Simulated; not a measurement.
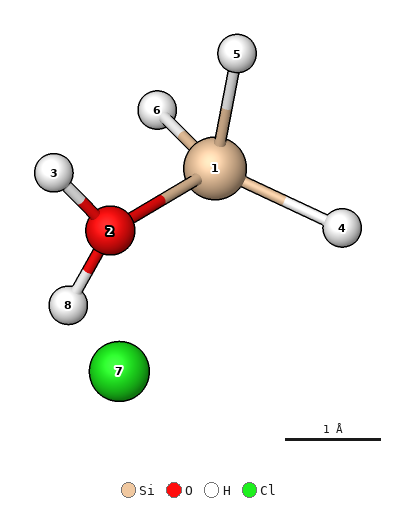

The structure as given in the input (ball-and-stick view, seen at a tilt; atoms are numbered from 1 in the order of the input). Bond lengths as drawn: H–O 0.97 to 1.02 Å, H–Si 1.48 to 1.51 Å and O–Si 1.91 Å.

Run report: SiH$_{5}$ClO, molecular dynamics (part 1 of 5)

SiH$_{5}$ClO, computed with RKS B3LYP/def2-SVP.

It belongs to a series of runs on one base structure; here: dynamics from the highest image of the converged band. Figures and captions count atoms from 1; the log counts them from 0 in places.

The input
```yaml
crystal:
  periodic: [false, false, false]
  atoms:
    - { symbol: Si, position_ang: [0.101017, -0.182553, -0.041705] }
    - { symbol: O, position_ang: [0.046197, -0.138259, 1.862874] }
    - { symbol: H, position_ang: [-0.791369, 0.047635, 2.320175] }
    - { symbol: H, position_ang: [1.343099, 0.353413, -0.63979] }
    - { symbol: H, position_ang: [-0.814546, 1.022083, 0.00671] }
    - { symbol: H, position_ang: [-0.724277, -1.159331, -0.792922] }
    - { symbol: Cl, position_ang: [1.387761, -2.138342, 0.788573] }
    - { symbol: H, position_ang: [0.486216, -1.035249, 2.070886] }
basis:
  gaussian: { orbitals: def2-SVP }
hamiltonian:
  xc: b3lyp
md:
  timestep: 0.5
  n_steps: 200
  ensemble: nve
  temperature: 100.0
  initial_velocities: maxwell_boltzmann
  seed: 6081
```

Command:
```bash
dft run input.yaml --threads 1 --pin off --max-ram 2048MiB --backend cpu --events-out ev --progress --plain --runs-dir out
```

Output
```
Engine: dft, aarch64-unknown-linux-gnu
Functional definition: B3LYP
  parameter a0 = 0.2
  parameter ax = 0.72
  parameter ac = 0.81
  exchange = (1 - a0 - ax)*slater_x + ax*b88_x + a0*exact_x
  correlation = (1 - ac)*vwn_rpa_c + ac*lyp_c
758 factors; integrals over basis functions are off by at most 3.7e-4 eV
mean field evaluation 1: about -22519.0344 eV, gradient 3.9e1 eV
mean field evaluation 2: about -22516.4961 eV, gradient 5.6e1 eV
mean field evaluation 4: about -22521.8140 eV, gradient 1.7e0 eV
mean field evaluation 8: about -22521.8221 eV, gradient 6.1e-2 eV
mean field -22521.82210995 eV, -827.6616967013 hartree, gradient 1.4e-5 eV, S^2 0.000000; 0 other end points of the search recorded, 0 dependent functions left out
the calculation of the forces begins
reference -22521.82233317 eV, -827.6617049047 hartree; 22, 22 occupied and 53, 53 virtual orbitals, 758 factors
md step     0: t =     0.00 fs  T =   100.0 K  F+E_penalty+E_count = -22521.82210995 eV  E_kin = 0.077556 eV  conserved = -22521.74455395 eV  (24 SCF iters)
these checks for a lower state are left out or cut short: starts, cluster_reference, orbital_swaps, neighbouring_geometries, increment
758 factors; integrals over basis functions are off by at most 3.7e-4 eV
mean field evaluation 16: about -22521.8203 eV, gradient 5.0e-1 eV
mean field -22521.82106445 eV, -827.6616582800 hartree, gradient 1.6e-5 eV, S^2 0.000000; 0 other end points of the search recorded, 0 dependent functions left out
the calculation of the forces begins
reference -22521.82128781 eV, -827.6616664883 hartree; 22, 22 occupied and 53, 53 virtual orbitals, 758 factors
md step     1: t =     0.50 fs  T =    98.7 K  F+E_penalty+E_count = -22521.82106445 eV  E_kin = 0.076529 eV  conserved = -22521.74453500 eV  (22 SCF iters)
[... from here on the SCF iterations and repeated set-up lines of each step are left out, up to the last step ...]
md step     2: t =     1.00 fs  T =    95.0 K  F+E_penalty+E_count = -22521.81819620 eV  E_kin = 0.073704 eV  conserved = -22521.74449191 eV  (22 SCF iters)
md step     3: t =     1.50 fs  T =    89.9 K  F+E_penalty+E_count = -22521.81416699 eV  E_kin = 0.069728 eV  conserved = -22521.74443917 eV  (22 SCF iters)
md step     4: t =     2.00 fs  T =    84.3 K  F+E_penalty+E_count = -22521.80979501 eV  E_kin = 0.065402 eV  conserved = -22521.74439282 eV  (22 SCF iters)
md step     5: t =     2.50 fs  T =    79.2 K  F+E_penalty+E_count = -22521.80580484 eV  E_kin = 0.061441 eV  conserved = -22521.74436412 eV  (21 SCF iters)
md step     6: t =     3.00 fs  T =    75.2 K  F+E_penalty+E_count = -22521.80264972 eV  E_kin = 0.058293 eV  conserved = -22521.74435641 eV  (22 SCF iters)
md step     7: t =     3.50 fs  T =    72.3 K  F+E_penalty+E_count = -22521.80046134 eV  E_kin = 0.056097 eV  conserved = -22521.74436464 eV  (22 SCF iters)
md step     8: t =     4.00 fs  T =    70.6 K  F+E_penalty+E_count = -22521.79912132 eV  E_kin = 0.054741 eV  conserved = -22521.74438042 eV  (22 SCF iters)
md step     9: t =     4.50 fs  T =    69.6 K  F+E_penalty+E_count = -22521.79838929 eV  E_kin = 0.053993 eV  conserved = -22521.74439632 eV  (21 SCF iters)
md step    10: t =     5.00 fs  T =    69.1 K  F+E_penalty+E_count = -22521.79801828 eV  E_kin = 0.053609 eV  conserved = -22521.74440878 eV  (22 SCF iters)
md step    11: t =     5.50 fs  T =    68.8 K  F+E_penalty+E_count = -22521.79781433 eV  E_kin = 0.053397 eV  conserved = -22521.74441776 eV  (22 SCF iters)
md step    12: t =     6.00 fs  T =    68.6 K  F+E_penalty+E_count = -22521.79763919 eV  E_kin = 0.053214 eV  conserved = -22521.74442504 eV  (22 SCF iters)
md step    13: t =     6.50 fs  T =    68.3 K  F+E_penalty+E_count = -22521.79738115 eV  E_kin = 0.052948 eV  conserved = -22521.74443292 eV  (22 SCF iters)
md step    14: t =     7.00 fs  T =    67.7 K  F+E_penalty+E_count = -22521.79692158 eV  E_kin = 0.052480 eV  conserved = -22521.74444170 eV  (21 SCF iters)
md step    15: t =     7.50 fs  T =    66.6 K  F+E_penalty+E_count = -22521.79612385 eV  E_kin = 0.051673 eV  conserved = -22521.74445061 eV  (22 SCF iters)
md step    16: t =     8.00 fs  T =    65.0 K  F+E_penalty+E_count = -22521.79484937 eV  E_kin = 0.050393 eV  conserved = -22521.74445683 eV  (22 SCF iters)
md step    17: t =     8.50 fs  T =    62.6 K  F+E_penalty+E_count = -22521.79300332 eV  E_kin = 0.048547 eV  conserved = -22521.74445661 eV  (22 SCF iters)
md step    18: t =     9.00 fs  T =    59.5 K  F+E_penalty+E_count = -22521.79059390 eV  E_kin = 0.046147 eV  conserved = -22521.74444707 eV  (22 SCF iters)
md step    19: t =     9.50 fs  T =    55.9 K  F+E_penalty+E_count = -22521.78777613 eV  E_kin = 0.043348 eV  conserved = -22521.74442790 eV  (22 SCF iters)
md step    20: t =    10.00 fs  T =    52.1 K  F+E_penalty+E_count = -22521.78484850 eV  E_kin = 0.040444 eV  conserved = -22521.74440463 eV  (22 SCF iters)
md step    21: t =    10.50 fs  T =    48.7 K  F+E_penalty+E_count = -22521.78217675 eV  E_kin = 0.037792 eV  conserved = -22521.74438464 eV  (25 SCF iters)
md step    22: t =    11.00 fs  T =    46.0 K  F+E_penalty+E_count = -22521.78007396 eV  E_kin = 0.035699 eV  conserved = -22521.74437522 eV  (22 SCF iters)
md step    23: t =    11.50 fs  T =    44.2 K  F+E_penalty+E_count = -22521.77868913 eV  E_kin = 0.034310 eV  conserved = -22521.74437878 eV  (22 SCF iters)
md step    24: t =    12.00 fs  T =    43.3 K  F+E_penalty+E_count = -22521.77797047 eV  E_kin = 0.033579 eV  conserved = -22521.74439159 eV  (22 SCF iters)
md step    25: t =    12.50 fs  T =    43.0 K  F+E_penalty+E_count = -22521.77772365 eV  E_kin = 0.033318 eV  conserved = -22521.74440584 eV  (22 SCF iters)
md step    26: t =    13.00 fs  T =    43.0 K  F+E_penalty+E_count = -22521.77772868 eV  E_kin = 0.033314 eV  conserved = -22521.74441490 eV  (22 SCF iters)
md step    27: t =    13.50 fs  T =    43.1 K  F+E_penalty+E_count = -22521.77784258 eV  E_kin = 0.033426 eV  conserved = -22521.74441666 eV  (22 SCF iters)
md step    28: t =    14.00 fs  T =    43.3 K  F+E_penalty+E_count = -22521.77803302 eV  E_kin = 0.033619 eV  conserved = -22521.74441417 eV  (22 SCF iters)
md step    29: t =    14.50 fs  T =    43.7 K  F+E_penalty+E_count = -22521.77833203 eV  E_kin = 0.033919 eV  conserved = -22521.74441342 eV  (21 SCF iters)
md step    30: t =    15.00 fs  T =    44.3 K  F+E_penalty+E_count = -22521.77874356 eV  E_kin = 0.034324 eV  conserved = -22521.74441988 eV  (21 SCF iters)
md step    31: t =    15.50 fs  T =    44.8 K  F+E_penalty+E_count = -22521.77915953 eV  E_kin = 0.034724 eV  conserved = -22521.74443587 eV  (21 SCF iters)
md step    32: t =    16.00 fs  T =    45.0 K  F+E_penalty+E_count = -22521.77933003 eV  E_kin = 0.034873 eV  conserved = -22521.74445726 eV  (22 SCF iters)
md step    33: t =    16.50 fs  T =    44.4 K  F+E_penalty+E_count = -22521.77891923 eV  E_kin = 0.034443 eV  conserved = -22521.74447635 eV  (22 SCF iters)
md step    34: t =    17.00 fs  T =    42.7 K  F+E_penalty+E_count = -22521.77763125 eV  E_kin = 0.033148 eV  conserved = -22521.74448308 eV  (22 SCF iters)
md step    35: t =    17.50 fs  T =    39.8 K  F+E_penalty+E_count = -22521.77536997 eV  E_kin = 0.030901 eV  conserved = -22521.74446930 eV  (22 SCF iters)
md step    36: t =    18.00 fs  T =    36.0 K  F+E_penalty+E_count = -22521.77236268 eV  E_kin = 0.027929 eV  conserved = -22521.74443381 eV  (22 SCF iters)
md step    37: t =    18.50 fs  T =    32.0 K  F+E_penalty+E_count = -22521.76917358 eV  E_kin = 0.024788 eV  conserved = -22521.74438512 eV  (21 SCF iters)
md step    38: t =    19.00 fs  T =    28.7 K  F+E_penalty+E_count = -22521.76656641 eV  E_kin = 0.022226 eV  conserved = -22521.74434023 eV  (20 SCF iters)
md step    39: t =    19.50 fs  T =    27.0 K  F+E_penalty+E_count = -22521.76524211 eV  E_kin = 0.020925 eV  conserved = -22521.74431728 eV  (21 SCF iters)
md step    40: t =    20.00 fs  T =    27.4 K  F+E_penalty+E_count = -22521.76555766 eV  E_kin = 0.021230 eV  conserved = -22521.74432720 eV  (18 SCF iters)
md step    41: t =    20.50 fs  T =    29.6 K  F+E_penalty+E_count = -22521.76736048 eV  E_kin = 0.022993 eV  conserved = -22521.74436701 eV  (21 SCF iters)
md step    42: t =    21.00 fs  T =    33.0 K  F+E_penalty+E_count = -22521.77003174 eV  E_kin = 0.025611 eV  conserved = -22521.74442123 eV  (21 SCF iters)
md step    43: t =    21.50 fs  T =    36.4 K  F+E_penalty+E_count = -22521.77272300 eV  E_kin = 0.028253 eV  conserved = -22521.74446971 eV  (22 SCF iters)
md step    44: t =    22.00 fs  T =    38.9 K  F+E_penalty+E_count = -22521.77467150 eV  E_kin = 0.030175 eV  conserved = -22521.74449625 eV  (22 SCF iters)
md step    45: t =    22.50 fs  T =    39.9 K  F+E_penalty+E_count = -22521.77545264 eV  E_kin = 0.030957 eV  conserved = -22521.74449540 eV  (25 SCF iters)
md step    46: t =    23.00 fs  T =    39.5 K  F+E_penalty+E_count = -22521.77507123 eV  E_kin = 0.030599 eV  conserved = -22521.74447211 eV  (22 SCF iters)
md step    47: t =    23.50 fs  T =    38.0 K  F+E_penalty+E_count = -22521.77388478 eV  E_kin = 0.029446 eV  conserved = -22521.74443872 eV  (22 SCF iters)
md step    48: t =    24.00 fs  T =    36.1 K  F+E_penalty+E_count = -22521.77241505 eV  E_kin = 0.028006 eV  conserved = -22521.74440864 eV  (21 SCF iters)
md step    49: t =    24.50 fs  T =    34.5 K  F+E_penalty+E_count = -22521.77113756 eV  E_kin = 0.026746 eV  conserved = -22521.74439161 eV  (21 SCF iters)
md step    50: t =    25.00 fs  T =    33.4 K  F+E_penalty+E_count = -22521.77032584 eV  E_kin = 0.025935 eV  conserved = -22521.74439120 eV  (21 SCF iters)
md step    51: t =    25.50 fs  T =    33.0 K  F+E_penalty+E_count = -22521.76999486 eV  E_kin = 0.025591 eV  conserved = -22521.74440347 eV  (21 SCF iters)
md step    52: t =    26.00 fs  T =    32.9 K  F+E_penalty+E_count = -22521.76995527 eV  E_kin = 0.025534 eV  conserved = -22521.74442097 eV  (21 SCF iters)
md step    53: t =    26.50 fs  T =    32.9 K  F+E_penalty+E_count = -22521.76994118 eV  E_kin = 0.025508 eV  conserved = -22521.74443354 eV  (21 SCF iters)
md step    54: t =    27.00 fs  T =    32.7 K  F+E_penalty+E_count = -22521.76976316 eV  E_kin = 0.025329 eV  conserved = -22521.74443435 eV  (21 SCF iters)
md step    55: t =    27.50 fs  T =    32.2 K  F+E_penalty+E_count = -22521.76941224 eV  E_kin = 0.024989 eV  conserved = -22521.74442285 eV  (20 SCF iters)
md step    56: t =    28.00 fs  T =    31.8 K  F+E_penalty+E_count = -22521.76906661 eV  E_kin = 0.024661 eV  conserved = -22521.74440528 eV  (21 SCF iters)
md step    57: t =    28.50 fs  T =    31.7 K  F+E_penalty+E_count = -22521.76899653 eV  E_kin = 0.024605 eV  conserved = -22521.74439109 eV  (21 SCF iters)
md step    58: t =    29.00 fs  T =    32.3 K  F+E_penalty+E_count = -22521.76941950 eV  E_kin = 0.025032 eV  conserved = -22521.74438773 eV  (21 SCF iters)
md step    59: t =    29.50 fs  T =    33.5 K  F+E_penalty+E_count = -22521.77038591 eV  E_kin = 0.025989 eV  conserved = -22521.74439669 eV  (21 SCF iters)
md step    60: t =    30.00 fs  T =    35.3 K  F+E_penalty+E_count = -22521.77175573 eV  E_kin = 0.027342 eV  conserved = -22521.74441332 eV  (21 SCF iters)
md step    61: t =    30.50 fs  T =    37.2 K  F+E_penalty+E_count = -22521.77326901 eV  E_kin = 0.028839 eV  conserved = -22521.74443013 eV  (22 SCF iters)
md step    62: t =    31.00 fs  T =    39.0 K  F+E_penalty+E_count = -22521.77466138 eV  E_kin = 0.030221 eV  conserved = -22521.74444078 eV  (22 SCF iters)
md step    63: t =    31.50 fs  T =    40.4 K  F+E_penalty+E_count = -22521.77576246 eV  E_kin = 0.031319 eV  conserved = -22521.74444333 eV  (22 SCF iters)
md step    64: t =    32.00 fs  T =    41.4 K  F+E_penalty+E_count = -22521.77653453 eV  E_kin = 0.032096 eV  conserved = -22521.74443807 eV  (22 SCF iters)
md step    65: t =    32.50 fs  T =    42.1 K  F+E_penalty+E_count = -22521.77705589 eV  E_kin = 0.032627 eV  conserved = -22521.74442920 eV  (22 SCF iters)
md step    66: t =    33.00 fs  T =    42.6 K  F+E_penalty+E_count = -22521.77746001 eV  E_kin = 0.033039 eV  conserved = -22521.74442094 eV  (22 SCF iters)
md step    67: t =    33.50 fs  T =    43.1 K  F+E_penalty+E_count = -22521.77786929 eV  E_kin = 0.033453 eV  conserved = -22521.74441620 eV  (22 SCF iters)
md step    68: t =    34.00 fs  T =    43.8 K  F+E_penalty+E_count = -22521.77834948 eV  E_kin = 0.033934 eV  conserved = -22521.74441555 eV  (22 SCF iters)
md step    69: t =    34.50 fs  T =    44.5 K  F+E_penalty+E_count = -22521.77890330 eV  E_kin = 0.034487 eV  conserved = -22521.74441667 eV  (25 SCF iters)
md step    70: t =    35.00 fs  T =    45.2 K  F+E_penalty+E_count = -22521.77950666 eV  E_kin = 0.035091 eV  conserved = -22521.74441566 eV  (21 SCF iters)
md step    71: t =    35.50 fs  T =    46.1 K  F+E_penalty+E_count = -22521.78016751 eV  E_kin = 0.035758 eV  conserved = -22521.74440989 eV  (22 SCF iters)
md step    72: t =    36.00 fs  T =    47.2 K  F+E_penalty+E_count = -22521.78096891 eV  E_kin = 0.036569 eV  conserved = -22521.74439966 eV  (22 SCF iters)
md step    73: t =    36.50 fs  T =    48.6 K  F+E_penalty+E_count = -22521.78206112 eV  E_kin = 0.037671 eV  conserved = -22521.74438978 eV  (22 SCF iters)
md step    74: t =    37.00 fs  T =    50.5 K  F+E_penalty+E_count = -22521.78358614 eV  E_kin = 0.039198 eV  conserved = -22521.74438771 eV  (22 SCF iters)
md step    75: t =    37.50 fs  T =    53.1 K  F+E_penalty+E_count = -22521.78556487 eV  E_kin = 0.041165 eV  conserved = -22521.74439957 eV  (22 SCF iters)
md step    76: t =    38.00 fs  T =    55.9 K  F+E_penalty+E_count = -22521.78780964 eV  E_kin = 0.043385 eV  conserved = -22521.74442465 eV  (22 SCF iters)
md step    77: t =    38.50 fs  T =    58.6 K  F+E_penalty+E_count = -22521.78993255 eV  E_kin = 0.045477 eV  conserved = -22521.74445551 eV  (22 SCF iters)
md step    78: t =    39.00 fs  T =    60.6 K  F+E_penalty+E_count = -22521.79146415 eV  E_kin = 0.046984 eV  conserved = -22521.74447995 eV  (22 SCF iters)
md step    79: t =    39.50 fs  T =    61.3 K  F+E_penalty+E_count = -22521.79204069 eV  E_kin = 0.047554 eV  conserved = -22521.74448716 eV  (22 SCF iters)
md step    80: t =    40.00 fs  T =    60.7 K  F+E_penalty+E_count = -22521.79156874 eV  E_kin = 0.047096 eV  conserved = -22521.74447314 eV  (22 SCF iters)
md step    81: t =    40.50 fs  T =    59.1 K  F+E_penalty+E_count = -22521.79028436 eV  E_kin = 0.045842 eV  conserved = -22521.74444234 eV  (22 SCF iters)
md step    82: t =    41.00 fs  T =    57.1 K  F+E_penalty+E_count = -22521.78867763 eV  E_kin = 0.044270 eV  conserved = -22521.74440730 eV  (22 SCF iters)
md step    83: t =    41.50 fs  T =    55.3 K  F+E_penalty+E_count = -22521.78730776 eV  E_kin = 0.042927 eV  conserved = -22521.74438080 eV  (22 SCF iters)
md step    84: t =    42.00 fs  T =    54.4 K  F+E_penalty+E_count = -22521.78659675 eV  E_kin = 0.042224 eV  conserved = -22521.74437228 eV  (22 SCF iters)
md step    85: t =    42.50 fs  T =    54.5 K  F+E_penalty+E_count = -22521.78668197 eV  E_kin = 0.042299 eV  conserved = -22521.74438345 eV  (21 SCF iters)
md step    86: t =    43.00 fs  T =    55.4 K  F+E_penalty+E_count = -22521.78738971 eV  E_kin = 0.042982 eV  conserved = -22521.74440779 eV  (22 SCF iters)
md step    87: t =    43.50 fs  T =    56.6 K  F+E_penalty+E_count = -22521.78833615 eV  E_kin = 0.043902 eV  conserved = -22521.74443370 eV  (22 SCF iters)
md step    88: t =    44.00 fs  T =    57.6 K  F+E_penalty+E_count = -22521.78910828 eV  E_kin = 0.044659 eV  conserved = -22521.74444957 eV  (22 SCF iters)
md step    89: t =    44.50 fs  T =    58.0 K  F+E_penalty+E_count = -22521.78944532 eV  E_kin = 0.044996 eV  conserved = -22521.74444888 eV  (22 SCF iters)
md step    90: t =    45.00 fs  T =    57.9 K  F+E_penalty+E_count = -22521.78934196 eV  E_kin = 0.044909 eV  conserved = -22521.74443297 eV  (22 SCF iters)
md step    91: t =    45.50 fs  T =    57.5 K  F+E_penalty+E_count = -22521.78902954 eV  E_kin = 0.044619 eV  conserved = -22521.74441024 eV  (22 SCF iters)
md step    92: t =    46.00 fs  T =    57.3 K  F+E_penalty+E_count = -22521.78884734 eV  E_kin = 0.044455 eV  conserved = -22521.74439210 eV  (25 SCF iters)
md step    93: t =    46.50 fs  T =    57.6 K  F+E_penalty+E_count = -22521.78906904 eV  E_kin = 0.044682 eV  conserved = -22521.74438695 eV  (22 SCF iters)
md step    94: t =    47.00 fs  T =    58.5 K  F+E_penalty+E_count = -22521.78977207 eV  E_kin = 0.045376 eV  conserved = -22521.74439644 eV  (22 SCF iters)
md step    95: t =    47.50 fs  T =    59.8 K  F+E_penalty+E_count = -22521.79081081 eV  E_kin = 0.046396 eV  conserved = -22521.74441527 eV  (22 SCF iters)
md step    96: t =    48.00 fs  T =    61.2 K  F+E_penalty+E_count = -22521.79189598 eV  E_kin = 0.047461 eV  conserved = -22521.74443530 eV  (21 SCF iters)
md step    97: t =    48.50 fs  T =    62.2 K  F+E_penalty+E_count = -22521.79272438 eV  E_kin = 0.048276 eV  conserved = -22521.74444837 eV  (22 SCF iters)
md step    98: t =    49.00 fs  T =    62.7 K  F+E_penalty+E_count = -22521.79309434 eV  E_kin = 0.048642 eV  conserved = -22521.74445206 eV  (22 SCF iters)
md step    99: t =    49.50 fs  T =    62.5 K  F+E_penalty+E_count = -22521.79295105 eV  E_kin = 0.048503 eV  conserved = -22521.74444774 eV  (22 SCF iters)
md step   100: t =    50.00 fs  T =    61.8 K  F+E_penalty+E_count = -22521.79236538 eV  E_kin = 0.047926 eV  conserved = -22521.74443938 eV  (22 SCF iters)
md step   101: t =    50.50 fs  T =    60.7 K  F+E_penalty+E_count = -22521.79147140 eV  E_kin = 0.047040 eV  conserved = -22521.74443130 eV  (21 SCF iters)
md step   102: t =    51.00 fs  T =    59.3 K  F+E_penalty+E_count = -22521.79040155 eV  E_kin = 0.045976 eV  conserved = -22521.74442548 eV  (21 SCF iters)
md step   103: t =    51.50 fs  T =    57.8 K  F+E_penalty+E_count = -22521.78925105 eV  E_kin = 0.044829 eV  conserved = -22521.74442176 eV  (21 SCF iters)
md step   104: t =    52.00 fs  T =    56.3 K  F+E_penalty+E_count = -22521.78807953 eV  E_kin = 0.043661 eV  conserved = -22521.74441807 eV  (22 SCF iters)
md step   105: t =    52.50 fs  T =    54.8 K  F+E_penalty+E_count = -22521.78694253 eV  E_kin = 0.042531 eV  conserved = -22521.74441202 eV  (22 SCF iters)
md step   106: t =    53.00 fs  T =    53.5 K  F+E_penalty+E_count = -22521.78592959 eV  E_kin = 0.041527 eV  conserved = -22521.74440256 eV  (22 SCF iters)
md step   107: t =    53.50 fs  T =    52.6 K  F+E_penalty+E_count = -22521.78518074 eV  E_kin = 0.040789 eV  conserved = -22521.74439155 eV  (22 SCF iters)
md step   108: t =    54.00 fs  T =    52.2 K  F+E_penalty+E_count = -22521.78485772 eV  E_kin = 0.040474 eV  conserved = -22521.74438400 eV  (22 SCF iters)
md step   109: t =    54.50 fs  T =    52.5 K  F+E_penalty+E_count = -22521.78506710 eV  E_kin = 0.040681 eV  conserved = -22521.74438626 eV  (22 SCF iters)
md step   110: t =    55.00 fs  T =    53.3 K  F+E_penalty+E_count = -22521.78576391 eV  E_kin = 0.041362 eV  conserved = -22521.74440233 eV  (22 SCF iters)
md step   111: t =    55.50 fs  T =    54.5 K  F+E_penalty+E_count = -22521.78669153 eV  E_kin = 0.042261 eV  conserved = -22521.74443078 eV  (22 SCF iters)
md step   112: t =    56.00 fs  T =    55.4 K  F+E_penalty+E_count = -22521.78740878 eV  E_kin = 0.042946 eV  conserved = -22521.74446309 eV  (22 SCF iters)
md step   113: t =    56.50 fs  T =    55.4 K  F+E_penalty+E_count = -22521.78741879 eV  E_kin = 0.042932 eV  conserved = -22521.74448690 eV  (22 SCF iters)
```

The B3LYP/def2-SVP dynamics run behind this (8 atoms in its input) took 6.4 min on one thread of Arm Neoverse V2, with a peak memory of 0.14 GiB. The host was shared with other jobs. The program was a development build.
